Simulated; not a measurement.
## Molecular dynamics of C2H8F2Si2 (part 1 of 5)

The run: molecular dynamics of C2H8F2Si2. Method and program: UKS PBE-D4/STO-3G.

It belongs to a series of runs on one base structure; here: dynamics from the start. Figures and captions count atoms from 1; the log counts them from 0 in places.

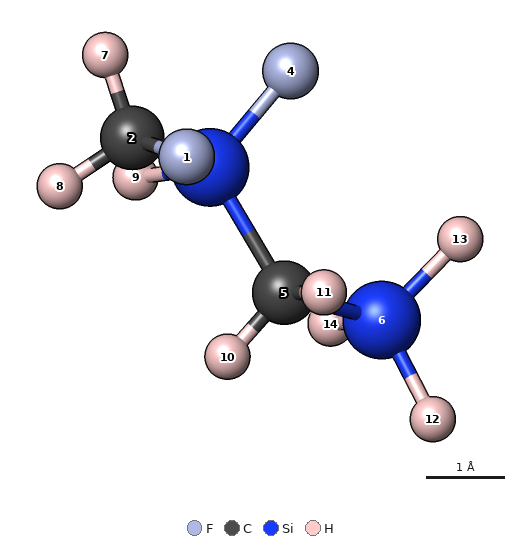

**Figure 1.** The input geometry (ball-and-stick view, seen at a tilt; atoms are numbered from 1 in the order of the input). Bond lengths as drawn: C–F 1.42 Å, C–H 1.10 to 1.13 Å, C–Si 1.88 to 1.94 Å, F–Si 1.65 Å and H–Si 1.46 to 1.47 Å.

Results in brief:

```tsv
quantity	value
outcome	finished
mean temperature over the second half	24 K
trajectory	129 steps, 64.5 fs
ensemble	nve
temperature in the input	50.0 K
time step	0.5 fs
potential energy (last step)	−23090.0311 eV
mean-field energy (last step)	−23089.7190 eV
largest force (length of the vector) (last step)	1.094 eV/Å
hardware	1 thread of Arm Neoverse V1, 24 GiB of memory available, shared host
wall time	10 min
peak memory	0.13 GiB
```

Notes:

So short a trajectory is not equilibrated.

The input:
```yaml
crystal:
  periodic: [false, false, false]
  atoms:
    - { symbol: F, position_ang: [-1.464083, -1.328821, 2.205264] }
    - { symbol: C, position_ang: [-1.991732, -1.095831, 0.909349] }
    - { symbol: Si, position_ang: [-0.956797, 0.125819, -0.17893] }
    - { symbol: F, position_ang: [-1.281092, 1.690833, 0.246565] }
    - { symbol: C, position_ang: [0.885468, -0.238047, 0.015085] }
    - { symbol: Si, position_ang: [2.033898, 1.050195, -0.7376] }
    - { symbol: H, position_ang: [-3.04645, -0.712215, 0.988668] }
    - { symbol: H, position_ang: [-2.066793, -2.068075, 0.34782] }
    - { symbol: H, position_ang: [-1.355721, -0.079706, -1.576661] }
    - { symbol: H, position_ang: [1.089131, -1.218072, -0.450343] }
    - { symbol: H, position_ang: [1.11918, -0.351432, 1.087748] }
    - { symbol: H, position_ang: [3.426859, 0.664363, -0.564395] }
    - { symbol: H, position_ang: [1.828537, 2.343114, -0.102249] }
    - { symbol: H, position_ang: [1.766495, 1.188773, -2.161521] }
magnetization:
  spin_polarized: true
basis:
  gaussian: { orbitals: STO-3G }
hamiltonian:
  xc: pbe
  dispersion: d4
md:
  timestep: 0.5
  n_steps: 129
  ensemble: nve
  temperature: 50.0
  initial_velocities: maxwell_boltzmann
  seed: 600251
```

Launched with:
```bash
dft run input.yaml --threads 1 --pin off --max-ram 2048MiB --backend cpu --events-out ev --progress --plain --runs-dir out
```

The program's output:
```
Engine: dft, aarch64-unknown-linux-gnu
Functional definition: PBE
  parameter kappa = 0.804
  parameter beta = 0.06672455060314922
  exchange = pbe_x(kappa = kappa, mu = beta*pi^2/3)
  correlation = pbe_c(beta = beta)
647 factors; integrals over basis functions are off by at most 1.6e-5 eV
mean field evaluation 1: about -23087.3620 eV, gradient 1.9e1 eV
mean field evaluation 2: about -23085.8514 eV, gradient 2.5e1 eV
mean field evaluation 4: about -23089.8670 eV, gradient 1.3e0 eV
mean field evaluation 8: about -23089.7653 eV, gradient 1.5e-2 eV
mean field -23089.76527418 eV, -848.5332230212 hartree, gradient 3.5e-5 eV, S^2 0.000000; 0 other end points of the search recorded, 0 dependent functions left out
the calculation of the forces begins
reference -23089.76529875 eV, -848.5332239242 hartree; 33, 33 occupied and 13, 13 virtual orbitals, 647 factors
md step     0: t =     0.00 fs  T =    50.0 K  F+E_penalty+E_count = -23090.07609986 eV  E_kin = 0.077556 eV  conserved = -23089.99854386 eV  (24 SCF iters)
these checks for a lower state are left out or cut short: starts, cluster_reference, orbital_swaps, neighbouring_geometries, increment
647 factors; integrals over basis functions are off by at most 1.6e-5 eV
mean field evaluation 16: about -23089.7632 eV, gradient 1.7e-1 eV
mean field -23089.76345506 eV, -848.5331561698 hartree, gradient 2.1e-5 eV, S^2 0.000000; 0 other end points of the search recorded, 0 dependent functions left out
the calculation of the forces begins
reference -23089.76347962 eV, -848.5331570723 hartree; 33, 33 occupied and 13, 13 virtual orbitals, 647 factors
md step     1: t =     0.50 fs  T =    48.9 K  F+E_penalty+E_count = -23090.07430027 eV  E_kin = 0.075781 eV  conserved = -23089.99851884 eV  (21 SCF iters)
[... from here on the SCF iterations and repeated set-up lines of each step are left out, up to the last step ...]
md step     2: t =     1.00 fs  T =    45.7 K  F+E_penalty+E_count = -23090.06926972 eV  E_kin = 0.070827 eV  conserved = -23089.99844257 eV  (21 SCF iters)
md step     3: t =     1.50 fs  T =    41.2 K  F+E_penalty+E_count = -23090.06221541 eV  E_kin = 0.063876 eV  conserved = -23089.99833941 eV  (21 SCF iters)
md step     4: t =     2.00 fs  T =    36.4 K  F+E_penalty+E_count = -23090.05475672 eV  E_kin = 0.056512 eV  conserved = -23089.99824482 eV  (21 SCF iters)
md step     5: t =     2.50 fs  T =    32.4 K  F+E_penalty+E_count = -23090.04837480 eV  E_kin = 0.050184 eV  conserved = -23089.99819089 eV  (21 SCF iters)
md step     6: t =     3.00 fs  T =    29.5 K  F+E_penalty+E_count = -23090.04391855 eV  E_kin = 0.045727 eV  conserved = -23089.99819186 eV  (21 SCF iters)
md step     7: t =     3.50 fs  T =    27.8 K  F+E_penalty+E_count = -23090.04138408 eV  E_kin = 0.043146 eV  conserved = -23089.99823841 eV  (21 SCF iters)
md step     8: t =     4.00 fs  T =    26.9 K  F+E_penalty+E_count = -23090.04005494 eV  E_kin = 0.041751 eV  conserved = -23089.99830367 eV  (21 SCF iters)
md step     9: t =     4.50 fs  T =    26.1 K  F+E_penalty+E_count = -23090.03891375 eV  E_kin = 0.040557 eV  conserved = -23089.99835679 eV  (21 SCF iters)
md step    10: t =     5.00 fs  T =    25.0 K  F+E_penalty+E_count = -23090.03712003 eV  E_kin = 0.038744 eV  conserved = -23089.99837636 eV  (21 SCF iters)
md step    11: t =     5.50 fs  T =    23.2 K  F+E_penalty+E_count = -23090.03434977 eV  E_kin = 0.035993 eV  conserved = -23089.99835680 eV  (21 SCF iters)
md step    12: t =     6.00 fs  T =    21.0 K  F+E_penalty+E_count = -23090.03089034 eV  E_kin = 0.032583 eV  conserved = -23089.99830753 eV  (21 SCF iters)
md step    13: t =     6.50 fs  T =    18.9 K  F+E_penalty+E_count = -23090.02749848 eV  E_kin = 0.029251 eV  conserved = -23089.99824750 eV  (21 SCF iters)
md step    14: t =     7.00 fs  T =    17.3 K  F+E_penalty+E_count = -23090.02510761 eV  E_kin = 0.026910 eV  conserved = -23089.99819748 eV  (21 SCF iters)
md step    15: t =     7.50 fs  T =    17.0 K  F+E_penalty+E_count = -23090.02449884 eV  E_kin = 0.026325 eV  conserved = -23089.99817422 eV  (21 SCF iters)
md step    16: t =     8.00 fs  T =    18.0 K  F+E_penalty+E_count = -23090.02603463 eV  E_kin = 0.027848 eV  conserved = -23089.99818614 eV  (21 SCF iters)
md step    17: t =     8.50 fs  T =    20.2 K  F+E_penalty+E_count = -23090.02952503 eV  E_kin = 0.031294 eV  conserved = -23089.99823124 eV  (21 SCF iters)
md step    18: t =     9.00 fs  T =    23.2 K  F+E_penalty+E_count = -23090.03425997 eV  E_kin = 0.035963 eV  conserved = -23089.99829730 eV  (21 SCF iters)
md step    19: t =     9.50 fs  T =    26.3 K  F+E_penalty+E_count = -23090.03920320 eV  E_kin = 0.040838 eV  conserved = -23089.99836484 eV  (21 SCF iters)
md step    20: t =    10.00 fs  T =    28.9 K  F+E_penalty+E_count = -23090.04330082 eV  E_kin = 0.044888 eV  conserved = -23089.99841250 eV  (21 SCF iters)
md step    21: t =    10.50 fs  T =    30.6 K  F+E_penalty+E_count = -23090.04581531 eV  E_kin = 0.047391 eV  conserved = -23089.99842438 eV  (21 SCF iters)
md step    22: t =    11.00 fs  T =    31.1 K  F+E_penalty+E_count = -23090.04656826 eV  E_kin = 0.048171 eV  conserved = -23089.99839748 eV  (24 SCF iters)
md step    23: t =    11.50 fs  T =    30.7 K  F+E_penalty+E_count = -23090.04598189 eV  E_kin = 0.047637 eV  conserved = -23089.99834439 eV  (21 SCF iters)
md step    24: t =    12.00 fs  T =    30.0 K  F+E_penalty+E_count = -23090.04487843 eV  E_kin = 0.046589 eV  conserved = -23089.99828986 eV  (21 SCF iters)
md step    25: t =    12.50 fs  T =    29.6 K  F+E_penalty+E_count = -23090.04410155 eV  E_kin = 0.045843 eV  conserved = -23089.99825891 eV  (21 SCF iters)
md step    26: t =    13.00 fs  T =    29.6 K  F+E_penalty+E_count = -23090.04413075 eV  E_kin = 0.045866 eV  conserved = -23089.99826502 eV  (21 SCF iters)
md step    27: t =    13.50 fs  T =    30.0 K  F+E_penalty+E_count = -23090.04487444 eV  E_kin = 0.046571 eV  conserved = -23089.99830310 eV  (21 SCF iters)
md step    28: t =    14.00 fs  T =    30.6 K  F+E_penalty+E_count = -23090.04574445 eV  E_kin = 0.047391 eV  conserved = -23089.99835326 eV  (21 SCF iters)
md step    29: t =    14.50 fs  T =    30.7 K  F+E_penalty+E_count = -23090.04596292 eV  E_kin = 0.047572 eV  conserved = -23089.99839064 eV  (21 SCF iters)
md step    30: t =    15.00 fs  T =    30.0 K  F+E_penalty+E_count = -23090.04494386 eV  E_kin = 0.046546 eV  conserved = -23089.99839755 eV  (21 SCF iters)
md step    31: t =    15.50 fs  T =    28.5 K  F+E_penalty+E_count = -23090.04256981 eV  E_kin = 0.044200 eV  conserved = -23089.99836998 eV  (21 SCF iters)
md step    32: t =    16.00 fs  T =    26.4 K  F+E_penalty+E_count = -23090.03925910 eV  E_kin = 0.040941 eV  conserved = -23089.99831772 eV  (21 SCF iters)
md step    33: t =    16.50 fs  T =    24.2 K  F+E_penalty+E_count = -23090.03581986 eV  E_kin = 0.037561 eV  conserved = -23089.99825884 eV  (21 SCF iters)
md step    34: t =    17.00 fs  T =    22.5 K  F+E_penalty+E_count = -23090.03316826 eV  E_kin = 0.034955 eV  conserved = -23089.99821328 eV  (20 SCF iters)
md step    35: t =    17.50 fs  T =    21.8 K  F+E_penalty+E_count = -23090.03201680 eV  E_kin = 0.033821 eV  conserved = -23089.99819630 eV  (21 SCF iters)
md step    36: t =    18.00 fs  T =    22.2 K  F+E_penalty+E_count = -23090.03263300 eV  E_kin = 0.034419 eV  conserved = -23089.99821414 eV  (21 SCF iters)
md step    37: t =    18.50 fs  T =    23.5 K  F+E_penalty+E_count = -23090.03473653 eV  E_kin = 0.036474 eV  conserved = -23089.99826296 eV  (21 SCF iters)
md step    38: t =    19.00 fs  T =    25.3 K  F+E_penalty+E_count = -23090.03756153 eV  E_kin = 0.039232 eV  conserved = -23089.99832913 eV  (21 SCF iters)
md step    39: t =    19.50 fs  T =    26.9 K  F+E_penalty+E_count = -23090.04007359 eV  E_kin = 0.041681 eV  conserved = -23089.99839246 eV  (21 SCF iters)
md step    40: t =    20.00 fs  T =    27.6 K  F+E_penalty+E_count = -23090.04128897 eV  E_kin = 0.042857 eV  conserved = -23089.99843172 eV  (21 SCF iters)
md step    41: t =    20.50 fs  T =    27.2 K  F+E_penalty+E_count = -23090.04060668 eV  E_kin = 0.042175 eV  conserved = -23089.99843177 eV  (21 SCF iters)
md step    42: t =    21.00 fs  T =    25.6 K  F+E_penalty+E_count = -23090.03804170 eV  E_kin = 0.039652 eV  conserved = -23089.99839008 eV  (21 SCF iters)
md step    43: t =    21.50 fs  T =    23.2 K  F+E_penalty+E_count = -23090.03425823 eV  E_kin = 0.035938 eV  conserved = -23089.99831978 eV  (21 SCF iters)
md step    44: t =    22.00 fs  T =    20.7 K  F+E_penalty+E_count = -23090.03036177 eV  E_kin = 0.032116 eV  conserved = -23089.99824586 eV  (21 SCF iters)
md step    45: t =    22.50 fs  T =    18.9 K  F+E_penalty+E_count = -23090.02750956 eV  E_kin = 0.029314 eV  conserved = -23089.99819538 eV  (25 SCF iters)
md step    46: t =    23.00 fs  T =    18.2 K  F+E_penalty+E_count = -23090.02649209 eV  E_kin = 0.028306 eV  conserved = -23089.99818575 eV  (20 SCF iters)
md step    47: t =    23.50 fs  T =    18.9 K  F+E_penalty+E_count = -23090.02746408 eV  E_kin = 0.029247 eV  conserved = -23089.99821733 eV  (21 SCF iters)
md step    48: t =    24.00 fs  T =    20.4 K  F+E_penalty+E_count = -23090.02993578 eV  E_kin = 0.031661 eV  conserved = -23089.99827479 eV  (20 SCF iters)
md step    49: t =    24.50 fs  T =    22.4 K  F+E_penalty+E_count = -23090.03300786 eV  E_kin = 0.034673 eV  conserved = -23089.99833510 eV  (21 SCF iters)
md step    50: t =    25.00 fs  T =    24.1 K  F+E_penalty+E_count = -23090.03572925 eV  E_kin = 0.037352 eV  conserved = -23089.99837735 eV  (21 SCF iters)
md step    51: t =    25.50 fs  T =    25.2 K  F+E_penalty+E_count = -23090.03742548 eV  E_kin = 0.039036 eV  conserved = -23089.99838987 eV  (21 SCF iters)
md step    52: t =    26.00 fs  T =    25.5 K  F+E_penalty+E_count = -23090.03788647 eV  E_kin = 0.039514 eV  conserved = -23089.99837226 eV  (21 SCF iters)
md step    53: t =    26.50 fs  T =    25.2 K  F+E_penalty+E_count = -23090.03737636 eV  E_kin = 0.039042 eV  conserved = -23089.99833407 eV  (21 SCF iters)
md step    54: t =    27.00 fs  T =    24.6 K  F+E_penalty+E_count = -23090.03648904 eV  E_kin = 0.038199 eV  conserved = -23089.99828991 eV  (21 SCF iters)
md step    55: t =    27.50 fs  T =    24.3 K  F+E_penalty+E_count = -23090.03591562 eV  E_kin = 0.037660 eV  conserved = -23089.99825550 eV  (21 SCF iters)
md step    56: t =    28.00 fs  T =    24.5 K  F+E_penalty+E_count = -23090.03619646 eV  E_kin = 0.037954 eV  conserved = -23089.99824280 eV  (21 SCF iters)
md step    57: t =    28.50 fs  T =    25.3 K  F+E_penalty+E_count = -23090.03753058 eV  E_kin = 0.039274 eV  conserved = -23089.99825700 eV  (21 SCF iters)
md step    58: t =    29.00 fs  T =    26.7 K  F+E_penalty+E_count = -23090.03969559 eV  E_kin = 0.041401 eV  conserved = -23089.99829451 eV  (21 SCF iters)
md step    59: t =    29.50 fs  T =    28.2 K  F+E_penalty+E_count = -23090.04210666 eV  E_kin = 0.043763 eV  conserved = -23089.99834372 eV  (21 SCF iters)
md step    60: t =    30.00 fs  T =    29.4 K  F+E_penalty+E_count = -23090.04400380 eV  E_kin = 0.045617 eV  conserved = -23089.99838726 eV  (21 SCF iters)
md step    61: t =    30.50 fs  T =    29.9 K  F+E_penalty+E_count = -23090.04471733 eV  E_kin = 0.046308 eV  conserved = -23089.99840942 eV  (21 SCF iters)
md step    62: t =    31.00 fs  T =    29.3 K  F+E_penalty+E_count = -23090.04391432 eV  E_kin = 0.045513 eV  conserved = -23089.99840144 eV  (21 SCF iters)
md step    63: t =    31.50 fs  T =    28.0 K  F+E_penalty+E_count = -23090.04172829 eV  E_kin = 0.043361 eV  conserved = -23089.99836691 eV  (21 SCF iters)
md step    64: t =    32.00 fs  T =    26.0 K  F+E_penalty+E_count = -23090.03870201 eV  E_kin = 0.040382 eV  conserved = -23089.99832021 eV  (22 SCF iters)
md step    65: t =    32.50 fs  T =    24.0 K  F+E_penalty+E_count = -23090.03556269 eV  E_kin = 0.037282 eV  conserved = -23089.99828039 eV  (21 SCF iters)
md step    66: t =    33.00 fs  T =    22.4 K  F+E_penalty+E_count = -23090.03293060 eV  E_kin = 0.034669 eV  conserved = -23089.99826135 eV  (21 SCF iters)
md step    67: t =    33.50 fs  T =    21.2 K  F+E_penalty+E_count = -23090.03110440 eV  E_kin = 0.032839 eV  conserved = -23089.99826580 eV  (21 SCF iters)
md step    68: t =    34.00 fs  T =    20.5 K  F+E_penalty+E_count = -23090.03001813 eV  E_kin = 0.031733 eV  conserved = -23089.99828524 eV  (21 SCF iters)
md step    69: t =    34.50 fs  T =    20.0 K  F+E_penalty+E_count = -23090.02936872 eV  E_kin = 0.031063 eV  conserved = -23089.99830597 eV  (25 SCF iters)
md step    70: t =    35.00 fs  T =    19.7 K  F+E_penalty+E_count = -23090.02882750 eV  E_kin = 0.030511 eV  conserved = -23089.99831608 eV  (21 SCF iters)
md step    71: t =    35.50 fs  T =    19.3 K  F+E_penalty+E_count = -23090.02822760 eV  E_kin = 0.029918 eV  conserved = -23089.99831005 eV  (21 SCF iters)
md step    72: t =    36.00 fs  T =    18.9 K  F+E_penalty+E_count = -23090.02765374 eV  E_kin = 0.029364 eV  conserved = -23089.99828972 eV  (21 SCF iters)
md step    73: t =    36.50 fs  T =    18.8 K  F+E_penalty+E_count = -23090.02741600 eV  E_kin = 0.029153 eV  conserved = -23089.99826279 eV  (21 SCF iters)
md step    74: t =    37.00 fs  T =    19.1 K  F+E_penalty+E_count = -23090.02793058 eV  E_kin = 0.029691 eV  conserved = -23089.99823965 eV  (21 SCF iters)
md step    75: t =    37.50 fs  T =    20.2 K  F+E_penalty+E_count = -23090.02955426 eV  E_kin = 0.031324 eV  conserved = -23089.99823067 eV  (21 SCF iters)
md step    76: t =    38.00 fs  T =    22.0 K  F+E_penalty+E_count = -23090.03242275 eV  E_kin = 0.034180 eV  conserved = -23089.99824246 eV  (21 SCF iters)
md step    77: t =    38.50 fs  T =    24.5 K  F+E_penalty+E_count = -23090.03634485 eV  E_kin = 0.038069 eV  conserved = -23089.99827585 eV  (21 SCF iters)
md step    78: t =    39.00 fs  T =    27.4 K  F+E_penalty+E_count = -23090.04079032 eV  E_kin = 0.042465 eV  conserved = -23089.99832486 eV  (21 SCF iters)
md step    79: t =    39.50 fs  T =    30.1 K  F+E_penalty+E_count = -23090.04498852 eV  E_kin = 0.046612 eV  conserved = -23089.99837699 eV  (21 SCF iters)
md step    80: t =    40.00 fs  T =    32.0 K  F+E_penalty+E_count = -23090.04812537 eV  E_kin = 0.049709 eV  conserved = -23089.99841678 eV  (21 SCF iters)
md step    81: t =    40.50 fs  T =    33.0 K  F+E_penalty+E_count = -23090.04958487 eV  E_kin = 0.051154 eV  conserved = -23089.99843097 eV  (21 SCF iters)
md step    82: t =    41.00 fs  T =    32.7 K  F+E_penalty+E_count = -23090.04915358 eV  E_kin = 0.050739 eV  conserved = -23089.99841413 eV  (21 SCF iters)
md step    83: t =    41.50 fs  T =    31.4 K  F+E_penalty+E_count = -23090.04710117 eV  E_kin = 0.048729 eV  conserved = -23089.99837210 eV  (21 SCF iters)
md step    84: t =    42.00 fs  T =    29.5 K  F+E_penalty+E_count = -23090.04408764 eV  E_kin = 0.045767 eV  conserved = -23089.99832047 eV  (21 SCF iters)
md step    85: t =    42.50 fs  T =    27.5 K  F+E_penalty+E_count = -23090.04092149 eV  E_kin = 0.042643 eV  conserved = -23089.99827809 eV  (21 SCF iters)
md step    86: t =    43.00 fs  T =    25.8 K  F+E_penalty+E_count = -23090.03826860 eV  E_kin = 0.040010 eV  conserved = -23089.99825862 eV  (21 SCF iters)
md step    87: t =    43.50 fs  T =    24.6 K  F+E_penalty+E_count = -23090.03644061 eV  E_kin = 0.038176 eV  conserved = -23089.99826478 eV  (21 SCF iters)
md step    88: t =    44.00 fs  T =    23.9 K  F+E_penalty+E_count = -23090.03534966 eV  E_kin = 0.037061 eV  conserved = -23089.99828853 eV  (21 SCF iters)
md step    89: t =    44.50 fs  T =    23.4 K  F+E_penalty+E_count = -23090.03462829 eV  E_kin = 0.036312 eV  conserved = -23089.99831647 eV  (21 SCF iters)
md step    90: t =    45.00 fs  T =    22.9 K  F+E_penalty+E_count = -23090.03383705 eV  E_kin = 0.035501 eV  conserved = -23089.99833588 eV  (21 SCF iters)
md step    91: t =    45.50 fs  T =    22.1 K  F+E_penalty+E_count = -23090.03266329 eV  E_kin = 0.034324 eV  conserved = -23089.99833934 eV  (21 SCF iters)
md step    92: t =    46.00 fs  T =    21.1 K  F+E_penalty+E_count = -23090.03104143 eV  E_kin = 0.032716 eV  conserved = -23089.99832585 eV  (21 SCF iters)
```
